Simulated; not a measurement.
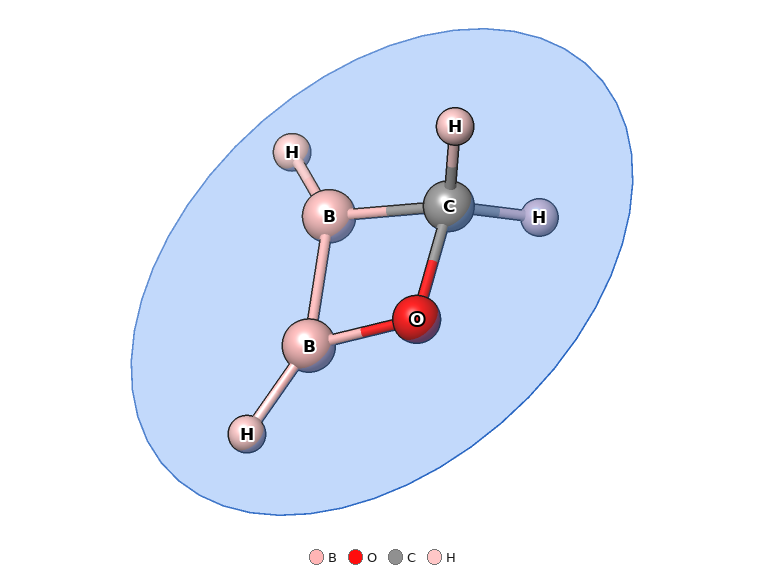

All proper rotation axes (lines) and mirror planes (discs) of the structure are drawn in. Atoms fade into the background with distance from the viewer. Computed geometry: PBE0-D4/def2-TZVP optimisation. No frequency run is at hand to confirm it as a minimum.

Q: Name the symmetry elements and the point group.

A: It has 1 mirror plane. Point group Cs. The group has 2 operations. The geometry is achiral, and symmetry allows a dipole moment.

Run time: the PBE0-D4/def2-TZVP run behind this (8 atoms in its input) needed 13 s of wall time on 2 threads of Intel Xeon 6975P-C. The host was shared with other jobs. The program was a development build.
